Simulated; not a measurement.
# Geometry relaxation of SiSe (charge +1)

SiSe, charge +1, multiplicity 2, computed with PBE/def2-SVP, UKS.

The geometry was optimised with PBE/def2-SVP. Figures and captions count atoms from 1; the log counts them from 0 in places.

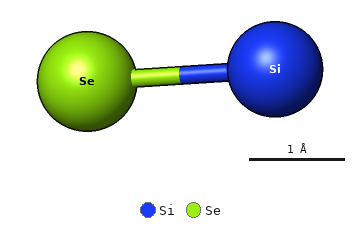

**Figure 1.** The starting structure (ball-and-stick view, seen at a tilt). Bond lengths as drawn: Se–Si 2.09 Å.

## Input file
```yaml
crystal:
  periodic: [false, false, false]
  atoms:
    - {symbol: Si, position_ang: [0.000000, 0.000000, 0.016058]}
    - {symbol: Se, position_ang: [-0.000000, -0.000000, 2.108472]}
basis:
  gaussian: {orbitals: def2-SVP}
total_charge: 1
magnetization: {spin_polarized: true, initial_magnetization: 1}
hamiltonian: {xc: {name: PBE}}
relax: {}
```

Run on 1 thread of Arm Neoverse V2, 24 GiB of memory available, shared host.

Run as:
```bash
dft run in.yaml --threads 1 --pin off --max-ram 3480MiB --events-out events.jsonl --progress --plain --runs-dir runs
```

## The program's output
```
The last accepted step is kept in runs//last_step.txt (removed where the run ends without a failure and the disk answers)
Functional definition: PBE
  name "PBE"
  parameter kappa = 0.804
  parameter beta = 0.06672455060314922
  exchange = pbe_x(kappa = kappa, mu = beta*pi^2/3)
  correlation = pbe_c(beta = beta)
542 factors; their error is unknown
mean field evaluation 1: about -73187.2949 eV, gradient 2.6e1 eV
mean field evaluation 2: about -73114.3702 eV, gradient 8.6e1 eV
mean field evaluation 4: about -73190.9178 eV, gradient 1.6e1 eV
mean field evaluation 8: about -73193.3251 eV, gradient 4.1e-1 eV
mean field evaluation 16: about -73193.2064 eV, gradient 3.4e-4 eV
mean field evaluation 32: about -73193.2064 eV, gradient 5.1e-9 eV
mean field evaluation 64: about -73193.2060 eV, gradient 3.6e-2 eV
mean field -73193.20635045 eV, -2689.8007212419 hartree, gradient 3.7e-10 eV, S^2 0.755399; 4 other end points of the search recorded, 0 dependent functions left out
the calculation of the forces begins
reference -73193.20637649 eV, -2689.8007221990 hartree; 24, 23 occupied and 26, 27 virtual orbitals, 542 factors
relax step   1: F+E_penalty+E_count = -73193.20635045 eV  Δ(F+E_penalty+E_count) = +0.000e0 eV  max|allowed force component| = 5.202e-1 eV/Å  Δτ_max = 0.0000 Å  (217 SCF iters, accepted)
these checks for a lower state are left out or cut short: starts, cluster_reference, orbital_swaps, neighbouring_geometries, increment
542 factors; their error is unknown
mean field -73193.21249619 eV, -2689.8009470937 hartree, gradient 9.9e-6 eV, S^2 0.755388; 0 other end points of the search recorded, 0 dependent functions left out
the calculation of the forces begins
reference -73193.21252223 eV, -2689.8009480506 hartree; 24, 23 occupied and 26, 27 virtual orbitals, 542 factors
relax step   2: F+E_penalty+E_count = -73193.21249619 eV  Δ(F+E_penalty+E_count) = -6.146e-3 eV  max|allowed force component| = 6.869e-2 eV/Å  Δτ_max = 0.0132 Å  (46 SCF iters, accepted)
these checks for a lower state are left out or cut short: starts, cluster_reference, orbital_swaps, neighbouring_geometries, increment
542 factors; their error is unknown
mean field -73193.21259560 eV, -2689.8009507471 hartree, gradient 3.9e-6 eV, S^2 0.755391; 0 other end points of the search recorded, 0 dependent functions left out
the calculation of the forces begins
reference -73193.21262165 eV, -2689.8009517041 hartree; 24, 23 occupied and 26, 27 virtual orbitals, 542 factors
relax step   3: F+E_penalty+E_count = -73193.21259560 eV  Δ(F+E_penalty+E_count) = -9.941e-5 eV  max|allowed force component| = 5.150e-3 eV/Å  Δτ_max = 0.0016 Å  (45 SCF iters, accepted)
542 factors; their error is unknown
mean field evaluation 96: about -73187.4882 eV, gradient 2.6e1 eV
mean field evaluation 128: about -73193.1840 eV, gradient 2.6e-1 eV
```

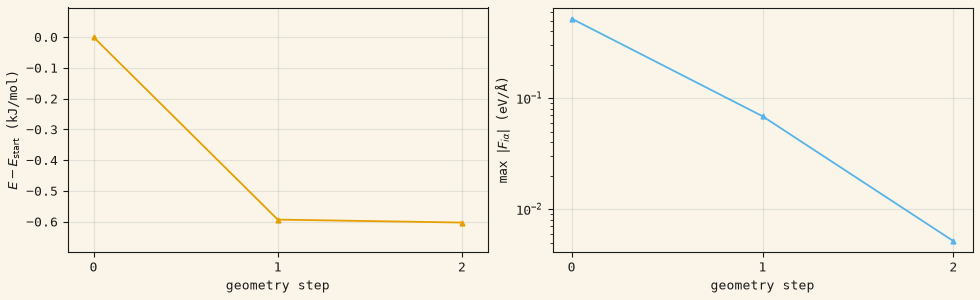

**Figure 2.** Progress of the relaxation, step by step (the first geometry is step 0 here and step 1 in the log). Over 2 geometry steps the energy falls by 0.60 kJ/mol. Largest force component: 0.52 eV/Å at the start, 0.0052 eV/Å at the end. The largest moves after the best rigid fit, 0.012 Å, are those of Si1 and Se2. Largest moves by element: Si 0.012 Å, Se 0.012 Å. Among the contacts that change: Si1–Se2 2.092 → 2.069 Å. (Atoms are counted from 1 in the order of the input.)

```
mean field -73193.21259560 eV, -2689.8009507471 hartree, gradient 3.9e-6 eV, S^2 0.755391; 5 other end points of the search recorded, 0 dependent functions left out
the calculation of the forces begins
reference -73193.21262165 eV, -2689.8009517041 hartree; 24, 23 occupied and 26, 27 virtual orbitals, 542 factors
Total energy: -73193.21262165 eV, -2689.8009517041 hartree
Atom 0 at     0.000000    -0.000000     0.027727 Å, force     0.000000     0.000000     0.005150 eV/Å
Atom 1 at    -0.000000     0.000000     2.096803 Å, force    -0.000000    -0.000000    -0.005150 eV/Å
Dipole moment:     0.000000     0.000000    -0.904927 e Å
```

## Trajectory as extended XYZ (Å, eV, eV/Å), 3 frames, from step=1 to step=3
```
2
Properties=species:S:1:pos:R:3:forces:R:3 step=1 energy=-73193.20635
Si    0.0000    0.0000    0.0161    0.0000   0.0000   0.5202
Se    0.0000    0.0000    2.1085    0.0000   0.0000  -0.5202
2
Properties=species:S:1:pos:R:3:forces:R:3 step=2 energy=-73193.21250
Si    0.0000    0.0000    0.0293    0.0000   0.0000  -0.0687
Se    0.0000    0.0000    2.0952    0.0000   0.0000   0.0687
2
Properties=species:S:1:pos:R:3:forces:R:3 step=3 energy=-73193.21260
Si    0.0000    0.0000    0.0277    0.0000   0.0000   0.0052
Se    0.0000    0.0000    2.0968    0.0000   0.0000  -0.0052
```

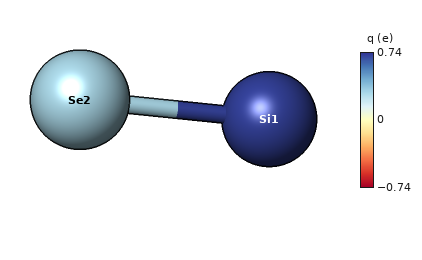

**Figure 3.** Mulliken charges, as the colour of each atom (ball-and-stick view, seen at a tilt; atoms are numbered from 1 in the order of the input). By element: Si +0.71 and Se +0.29 e.

## Summary

| quantity | value |
| --- | --- |
| outcome | converged |
| total energy | −2689.800952 hartree |
| basis functions | 50 |
| largest force | 0.005 eV/Å |
| ⟨S²⟩ | 0.755 |
| SCF solution under orbital rotations | stable |
| wall time | 14 s |
| peak memory | 0.11 GiB |
